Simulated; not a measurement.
# Geometry relaxation, with input and output: ScAl₂Sb₂As (part 1 of 3)

- system: ScAl₂Sb₂As (P1, 12 atoms in the cell)
- method: DFT PBE, scalar-relativistic, plane waves, PAW, no spin polarisation

The structure was made by a generator, so it may or may not be a known phase.

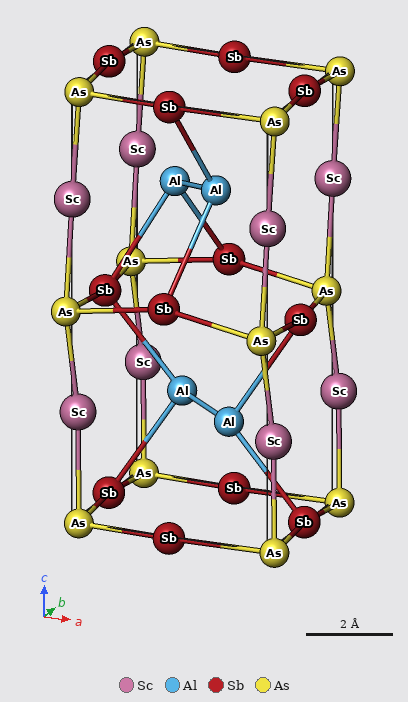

The input geometry (ball-and-stick view of the cell of the calculation, seen slightly off an axis). An atom can appear more than once, as a periodic image.

Input
```yaml
crystal:
  lattice:
    - [3.240383215, -4.5610833236, 0.0023379683]
    - [3.246456721, 4.565277221, 0.0089645956]
    - [0.0181618778, 0.0073528322, 10.3533931985]
  atoms:
    - { symbol: Sc, position: [0.0223203645, 0.0293139291, 0.2532844619] }
    - { symbol: Sc, position: [-0.0008897081, 0.0071857125, 0.7473849819] }
    - { symbol: Al, position: [0.6782832128, 0.3771786287, 0.2349528039] }
    - { symbol: Al, position: [0.627570165, 0.3266831188, 0.7737674966] }
    - { symbol: Al, position: [0.3524024709, 0.6372880463, 0.2545726173] }
    - { symbol: Al, position: [0.3077199338, 0.6553595221, 0.7349879648] }
    - { symbol: Sb, position: [1.0245021854, 0.496688958, 0.0118770892] }
    - { symbol: Sb, position: [1.0044142046, 0.4967793473, 0.4793538433] }
    - { symbol: Sb, position: [0.4902410285, 1.0229701453, 0.9927590702] }
    - { symbol: Sb, position: [0.4745153198, 0.9880269835, 0.526770725] }
    - { symbol: As, position: [0.0372785884, -0.0005041541, -0.0006270739] }
    - { symbol: As, position: [0.9816422345, 0.9630297625, 0.4909160198] }
basis:
  ecutwfc: 420
kpoints:
  mp_grid: { grid: [4, 4, 2] }
hamiltonian:
  xc: pbe
scf:
  occupations: { method: gaussian, width: 0.2 }
  lower_state_search: "off"
output:
  forces: true
  stress: true
  eigenvalues: true
relax:
  adjacent_minimum: "off"
  f_tol: 0.025
  max_steps: 60
  cell: { stress_tol: 0.25 }
```

Hardware: 1 thread of Intel Xeon Gold (Sapphire Rapids), 64 GiB of memory available, shared host.

Command:
```bash
dft run input.yaml --threads 1 --pin off --max-ram 2560MiB --backend cpu --events-out ev --progress --plain --runs-dir out
```

Output
```
Engine: dft, x86_64-unknown-linux-gnu
Pseudopotentials: kind: paw
Pseudopotential: Sc, paw, valence charge 11, recommended cutoff 420 eV (normal), Sc.paw
Pseudopotential: Al, paw, valence charge 3, recommended cutoff 420 eV (normal), Al.paw
Pseudopotential: Sb, paw, valence charge 15, recommended cutoff 420 eV (normal), Sb.paw
Pseudopotential: As, paw, valence charge 15, recommended cutoff 420 eV (normal), As.paw
Functional definition: PBE
  parameter kappa = 0.804
  parameter beta = 0.06672455060314922
  exchange = pbe_x(kappa = kappa, mu = beta*pi^2/3)
  correlation = pbe_c(beta = beta)
Crystal: 12 atoms, lattice volume = 306.466 Å³
Basis set: ecut = 420 eV, 5985 PW (Γ), exchange–correlation on 80×80×144 points (8 copies of the dense FFT grid, shifted against one another)
Bands: 75, of which v1, the nominal top of the filled ones, is band 62 counted from 1 (61 counted from 0)
Symmetry: 1 space group operations
Space group: P1 (ITA 1), of the structure as read, at distance tolerance 6.7e-5 Å
k-points: 20 of 32 (time reversal used)
Non-local potential: Sc, projectors of the file, l = 0: 3, l = 1: 2, l = 2: 3, l = 3: 1
Non-local potential: Al, projectors of the file, l = 0: 2, l = 1: 2, l = 2: 1
Non-local potential: Sb, projectors of the file, l = 0: 2, l = 1: 2, l = 2: 2, l = 3: 2
Non-local potential: As, projectors of the file, l = 0: 2, l = 1: 2, l = 2: 3, l = 3: 1
PAW form: soft (Blöchl's): semilocal exchange-correlation on the pseudo side does not see the compensation charge
PAW one-centre angular grid: Sc, 590 points (default); XC on 64 Gauss nodes
PAW one-centre angular grid: Al, 110 points (default); XC on 64 Gauss nodes
PAW one-centre angular grid: Sb, 590 points (default); XC on 64 Gauss nodes
PAW one-centre angular grid: As, 590 points (default); XC on 64 Gauss nodes
Initial density: superposition of atomic densities (neutral atoms: chi_scale 0, normalization atom), corrected by the library's trained network
Initial wavefunctions: pseudopotential atomic-orbital guess
Functional: x = pbe(κ = 0.804, μ = 0.2195149727645171), c = pbe(β = 0.06672455060314922)
SCF iter   1: F=—  HF=-42070.072312 eV  |F-HF|=—  |Δ(HF+E_count)|=         —  Δρ=3.43e-3  dr2=9.45e-2  ethr=1.77e-3  ⟨swp⟩=6.3  Hψ=5879  notcnv=0
preconditioner: auto → Kerker (q_TF=auto, 2.346 Å⁻¹)  [metal: Δε(μ)=0.020 eV  Ē_g=6.076 eV  σ=0.200 eV  W_gap=0.06  n_scr=62 (ndim 8)  ℏωp=14.7 eV  f_vac=0.007  D(μ)=6.47/eV (n_scr^D=38)]
SCF iter   2: F=—  HF=-42070.059080 eV  |F-HF|=—  |Δ(HF+E_count)|=   1.32e-2  Δρ=1.94e-3  dr2=3.22e-2  ethr=7.62e-5  ⟨swp⟩=1.6  Hψ=1757  notcnv=0
SCF iter   3: F=—  HF=-42070.053899 eV  |F-HF|=—  |Δ(HF+E_count)|=   5.18e-3  Δρ=6.58e-4  dr2=1.89e-3  ethr=2.60e-5  ⟨swp⟩=2.5  Hψ=2273  notcnv=0
SCF iter   4: F=—  HF=-42070.053158 eV  |F-HF|=—  |Δ(HF+E_count)|=   7.42e-4  Δρ=2.94e-4  dr2=2.94e-4  ethr=1.53e-6  ⟨swp⟩=2.0  Hψ=2665  notcnv=0
SCF iter   5: F=—  HF=-42070.053134 eV  |F-HF|=—  |Δ(HF+E_count)|=   2.38e-5  Δρ=9.38e-5  dr2=3.83e-5  ethr=2.37e-7  ⟨swp⟩=2.0  Hψ=2671  notcnv=0
SCF iter   6: F=—  HF=-42070.053211 eV  |F-HF|=—  |Δ(HF+E_count)|=   7.71e-5  Δρ=4.96e-5  dr2=8.23e-6  ethr=3.09e-8  ⟨swp⟩=2.0  Hψ=2684  notcnv=0
SCF iter   7: F=—  HF=-42070.053211 eV  |F-HF|=—  |Δ(HF+E_count)|=   4.08e-7  Δρ=1.04e-5  dr2=6.03e-7  ethr=6.64e-9  ⟨swp⟩=2.0  Hψ=2669  notcnv=0
SCF iter   8: F=-42070.053211 eV  HF=-42070.053211 eV  |F-HF|=1.52e-8  |Δ(HF+E_count)|=   2.63e-7  Δρ=3.35e-6  dr2=6.22e-8  ethr=8.06e-11  ⟨swp⟩=11.2  Hψ=6319  notcnv=0
SCF 1 converged in 8 iterations: F = -42070.053211 eV  dr2 = 6.22e-8
  greatest PAW one-centre occupation: 0.999 electrons in one spin orbital (limit 2), on the As atom at site 10 (counted from 0), in its partial waves of l = 2
relax step   1: F+E_penalty+E_count = -42070.05321088 eV  Δ(F+E_penalty+E_count) = +0.000e0 eV  max|allowed force component| = 1.392e0 eV/Å  Δτ_max = 0.0000 Å  P = +1.404 GPa  Ω = 306.466 Å³  (8 SCF iters, dr2 threshold 1.00e-7 eV, accepted)
Crystal: 12 atoms, lattice volume = 307.265 Å³
Basis set: ecut = 420 eV, 6031 PW (Γ), exchange–correlation on 80×80×144 points (8 copies of the dense FFT grid, shifted against one another)
Initial density: handed on by an earlier stage of this run
Initial wavefunctions: those handed on with the density
iter 1 solved again at ethr=2.19e-4 eV; its pass at ethr=3.10e-3 eV (dr2=2.72e-1 eV) is discarded
SCF iter   1: F=—  HF=-42070.948548 eV  |F-HF|=—  |Δ(HF+E_count)|=         —  Δρ=8.07e-3  dr2=2.71e-1  ethr=2.19e-4  ⟨swp⟩=1.2  Hψ=7889  notcnv=0
preconditioner: auto → Kerker (q_TF=auto, 2.345 Å⁻¹)  [metal: Δε(μ)=0.023 eV  Ē_g=5.996 eV  σ=0.200 eV  W_gap=0.06  n_scr=68 (ndim 8)  ℏωp=14.7 eV  f_vac=0.007  D(μ)=7.11/eV (n_scr^D=40)]
SCF iter   2: F=—  HF=-42070.912517 eV  |F-HF|=—  |Δ(HF+E_count)|=   3.60e-2  Δρ=4.78e-3  dr2=1.09e-1  ethr=2.19e-4  ⟨swp⟩=1.0  Hψ=1500  notcnv=0
SCF iter   3: F=—  HF=-42070.891792 eV  |F-HF|=—  |Δ(HF+E_count)|=   2.07e-2  Δρ=6.69e-4  dr2=2.53e-3  ethr=8.75e-5  ⟨swp⟩=2.0  Hψ=1857  notcnv=0
SCF iter   4: F=—  HF=-42070.891618 eV  |F-HF|=—  |Δ(HF+E_count)|=   1.74e-4  Δρ=3.02e-4  dr2=4.08e-4  ethr=2.04e-6  ⟨swp⟩=2.0  Hψ=2718  notcnv=0
SCF iter   5: F=—  HF=-42070.891603 eV  |F-HF|=—  |Δ(HF+E_count)|=   1.53e-5  Δρ=1.33e-4  dr2=8.64e-5  ethr=3.29e-7  ⟨swp⟩=2.0  Hψ=2688  notcnv=0
SCF iter   6: F=—  HF=-42070.891609 eV  |F-HF|=—  |Δ(HF+E_count)|=   5.92e-6  Δρ=4.19e-5  dr2=9.97e-6  ethr=6.97e-8  ⟨swp⟩=2.0  Hψ=2707  notcnv=0
SCF iter   7: F=-42070.891610 eV  HF=-42070.891610 eV  |F-HF|=3.95e-8  |Δ(HF+E_count)|=   1.32e-6  Δρ=1.12e-5  dr2=8.63e-7  ethr=9.68e-10  ⟨swp⟩=7.0  Hψ=7224  notcnv=0
SCF 2 converged in 7 iterations: F = -42070.891610 eV  dr2 = 8.63e-7
[... from here on the iterations of each SCF are left out, up to the last one ...]
relax step   2: F+E_penalty+E_count = -42070.89161024 eV  Δ(F+E_penalty+E_count) = -8.384e-1 eV  max|allowed force component| = 4.953e-1 eV/Å  Δτ_max = 0.1982 Å  P = -0.348 GPa  Ω = 307.265 Å³  energy of the carried Pulay correction = -1.588e-4 eV  (7 SCF iters, dr2 threshold 1.20e-6 eV, accepted)
Crystal: 12 atoms, lattice volume = 302.195 Å³
Basis set: ecut = 420 eV, 5949 PW (Γ), exchange–correlation on 80×80×144 points (8 copies of the dense FFT grid, shifted against one another)
preconditioner: auto → Kerker (q_TF=auto, 2.352 Å⁻¹)  [metal: Δε(μ)=0.020 eV  Ē_g=6.016 eV  σ=0.200 eV  W_gap=0.06  n_scr=68 (ndim 8)  ℏωp=14.8 eV  f_vac=0.006  D(μ)=6.05/eV (n_scr^D=36)]
SCF 3 converged in 8 iterations: F = -42071.513468 eV  dr2 = 1.92e-7
relax step   3: F+E_penalty+E_count = -42071.51346799 eV  Δ(F+E_penalty+E_count) = -6.219e-1 eV  max|allowed force component| = 4.571e-1 eV/Å  Δτ_max = 0.1951 Å  P = -0.508 GPa  Ω = 302.195 Å³  energy of the carried Pulay correction = +8.555e-4 eV  (8 SCF iters, dr2 threshold 1.20e-6 eV, accepted)
Crystal: 12 atoms, lattice volume = 295.419 Å³
Basis set: ecut = 420 eV, 5787 PW (Γ), exchange–correlation on 80×80×144 points (8 copies of the dense FFT grid, shifted against one another)
preconditioner: auto → Kerker (q_TF=auto, 2.361 Å⁻¹)  [metal: Δε(μ)=0.025 eV  Ē_g=6.070 eV  σ=0.200 eV  W_gap=0.07  n_scr=66 (ndim 8)  ℏωp=15.0 eV  f_vac=0.003  D(μ)=5.73/eV (n_scr^D=34)]
SCF 4 converged in 7 iterations: F = -42072.074100 eV  dr2 = 1.12e-6
relax step   4: F+E_penalty+E_count = -42072.07410019 eV  Δ(F+E_penalty+E_count) = -5.606e-1 eV  max|allowed force component| = 6.005e-1 eV/Å  Δτ_max = 0.1984 Å  P = -0.723 GPa  Ω = 295.419 Å³  energy of the carried Pulay correction = +2.238e-3 eV  (7 SCF iters, dr2 threshold 1.20e-6 eV, accepted)
Crystal: 12 atoms, lattice volume = 288.184 Å³
Basis set: ecut = 420 eV, 5643 PW (Γ), exchange–correlation on 80×80×144 points (8 copies of the dense FFT grid, shifted against one another)
preconditioner: auto → Kerker (q_TF=auto, 2.371 Å⁻¹)  [metal: Δε(μ)=0.038 eV  Ē_g=6.146 eV  σ=0.200 eV  W_gap=0.11  n_scr=66 (ndim 8)  ℏωp=15.2 eV  f_vac=0.000  D(μ)=5.85/eV (n_scr^D=36)]
SCF 5 converged in 7 iterations: F = -42072.551451 eV  dr2 = 6.70e-7
relax step   5: F+E_penalty+E_count = -42072.55145063 eV  Δ(F+E_penalty+E_count) = -4.774e-1 eV  max|allowed force component| = 4.389e-1 eV/Å  Δτ_max = 0.1949 Å  P = -0.918 GPa  Ω = 288.184 Å³  energy of the carried Pulay correction = +3.749e-3 eV  (7 SCF iters, dr2 threshold 1.20e-6 eV, accepted)
Crystal: 12 atoms, lattice volume = 277.287 Å³
Basis set: ecut = 420 eV, 5431 PW (Γ), exchange–correlation on 80×80×144 points (8 copies of the dense FFT grid, shifted against one another)
preconditioner: auto → Kerker (q_TF=auto, 2.386 Å⁻¹)  [metal: Δε(μ)=0.110 eV  Ē_g=6.233 eV  σ=0.200 eV  W_gap=0.30  n_scr=64 (ndim 8)  ℏωp=15.4 eV  f_vac=0.000  D(μ)=5.55/eV (n_scr^D=34)]
SCF 6 converged in 7 iterations: F = -42073.042579 eV  dr2 = 5.81e-7
relax step   6: F+E_penalty+E_count = -42073.04257882 eV  Δ(F+E_penalty+E_count) = -4.911e-1 eV  max|allowed force component| = 2.893e-1 eV/Å  Δτ_max = 0.1967 Å  P = -0.583 GPa  Ω = 277.287 Å³  energy of the carried Pulay correction = +6.095e-3 eV  (7 SCF iters, dr2 threshold 1.20e-6 eV, accepted)
Crystal: 12 atoms, lattice volume = 264.923 Å³
Basis set: ecut = 420 eV, 5181 PW (Γ), exchange–correlation on 80×80×144 points (8 copies of the dense FFT grid, shifted against one another)
preconditioner: auto → Kerker (q_TF=auto, 2.404 Å⁻¹)  [metal: Δε(μ)=0.030 eV  Ē_g=6.340 eV  σ=0.200 eV  W_gap=0.09  n_scr=66 (ndim 8)  ℏωp=15.8 eV  f_vac=0.000  D(μ)=5.27/eV (n_scr^D=34)]
SCF 7 converged in 7 iterations: F = -42073.418681 eV  dr2 = 4.32e-7
relax step   7: F+E_penalty+E_count = -42073.41868089 eV  Δ(F+E_penalty+E_count) = -3.761e-1 eV  max|allowed force component| = 3.485e-1 eV/Å  Δτ_max = 0.1948 Å  P = +0.392 GPa  Ω = 264.923 Å³  energy of the carried Pulay correction = +8.866e-3 eV  (7 SCF iters, dr2 threshold 1.20e-6 eV, accepted)
Crystal: 12 atoms, lattice volume = 260.198 Å³
Basis set: ecut = 420 eV, 5097 PW (Γ), exchange–correlation on 80×80×144 points (8 copies of the dense FFT grid, shifted against one another)
preconditioner: auto → Kerker (q_TF=auto, 2.411 Å⁻¹)  [metal: Δε(μ)=0.026 eV  Ē_g=6.403 eV  σ=0.200 eV  W_gap=0.07  n_scr=66 (ndim 8)  ℏωp=15.9 eV  f_vac=0.000  D(μ)=4.51/eV (n_scr^D=22)]
SCF 8 converged in 7 iterations: F = -42073.617636 eV  dr2 = 3.69e-7
relax step   8: F+E_penalty+E_count = -42073.61763610 eV  Δ(F+E_penalty+E_count) = -1.990e-1 eV  max|allowed force component| = 2.273e-1 eV/Å  Δτ_max = 0.2000 Å  P = +0.289 GPa  Ω = 260.198 Å³  energy of the carried Pulay correction = +9.957e-3 eV  (7 SCF iters, dr2 threshold 1.20e-6 eV, accepted)
Crystal: 12 atoms, lattice volume = 259.802 Å³
Basis set: ecut = 420 eV, 5063 PW (Γ), exchange–correlation on 80×80×144 points (8 copies of the dense FFT grid, shifted against one another)
preconditioner: auto → Kerker (q_TF=auto, 2.412 Å⁻¹)  [metal: Δε(μ)=0.025 eV  Ē_g=6.448 eV  σ=0.200 eV  W_gap=0.07  n_scr=58 (ndim 8)  ℏωp=16.0 eV  f_vac=0.000  D(μ)=4.83/eV (n_scr^D=26)]
SCF 9 converged in 7 iterations: F = -42073.749537 eV  dr2 = 1.77e-7
relax step   9: F+E_penalty+E_count = -42073.74953725 eV  Δ(F+E_penalty+E_count) = -1.319e-1 eV  max|allowed force component| = 1.640e-1 eV/Å  Δτ_max = 0.2000 Å  P = -0.206 GPa  Ω = 259.802 Å³  energy of the carried Pulay correction = +1.005e-2 eV  (7 SCF iters, dr2 threshold 1.20e-6 eV, accepted)
Crystal: 12 atoms, lattice volume = 259.438 Å³
Basis set: ecut = 420 eV, 5057 PW (Γ), exchange–correlation on 80×80×144 points (8 copies of the dense FFT grid, shifted against one another)
preconditioner: auto → Kerker (q_TF=auto, 2.412 Å⁻¹)  [metal: Δε(μ)=0.024 eV  Ē_g=6.418 eV  σ=0.200 eV  W_gap=0.07  n_scr=62 (ndim 8)  ℏωp=16.0 eV  f_vac=0.000  D(μ)=4.82/eV (n_scr^D=26)]
SCF 10 converged in 6 iterations: F = -42073.782089 eV  dr2 = 6.65e-7
relax step  10: F+E_penalty+E_count = -42073.78208892 eV  Δ(F+E_penalty+E_count) = -3.255e-2 eV  max|allowed force component| = 9.919e-2 eV/Å  Δτ_max = 0.0723 Å  P = -0.086 GPa  Ω = 259.438 Å³  energy of the carried Pulay correction = +1.013e-2 eV  (6 SCF iters, dr2 threshold 1.20e-6 eV, accepted)
Crystal: 12 atoms, lattice volume = 258.918 Å³
preconditioner: auto → Kerker (q_TF=auto, 2.413 Å⁻¹)  [metal: Δε(μ)=0.023 eV  Ē_g=6.430 eV  σ=0.200 eV  W_gap=0.07  n_scr=62 (ndim 8)  ℏωp=16.0 eV  f_vac=0.000  D(μ)=4.47/eV (n_scr^D=22)]
SCF 11 converged in 7 iterations: F = -42073.793769 eV  dr2 = 3.05e-8
relax step  11: F+E_penalty+E_count = -42073.79376853 eV  Δ(F+E_penalty+E_count) = -1.168e-2 eV  max|allowed force component| = 4.383e-2 eV/Å  Δτ_max = 0.0837 Å  P = +0.083 GPa  Ω = 258.918 Å³  energy of the carried Pulay correction = +1.026e-2 eV  (7 SCF iters, dr2 threshold 6.15e-7 eV, accepted)
Crystal: 12 atoms, lattice volume = 259.515 Å³
Basis set: ecut = 420 eV, 5087 PW (Γ), exchange–correlation on 80×80×144 points (8 copies of the dense FFT grid, shifted against one another)
preconditioner: auto → Kerker (q_TF=auto, 2.412 Å⁻¹)  [metal: Δε(μ)=0.068 eV  Ē_g=6.431 eV  σ=0.200 eV  W_gap=0.19  n_scr=62 (ndim 8)  ℏωp=16.0 eV  f_vac=0.000  D(μ)=4.52/eV (n_scr^D=22)]
SCF 12 converged in 6 iterations: F = -42073.795138 eV  dr2 = 7.95e-8
```

Cost: the PBE cell relaxation behind this (12 atoms in its input) needed 5.2 min (wall time) on one thread of Intel Xeon Gold 6455B (Sapphire Rapids). The machine was shared, and the program was a development build.
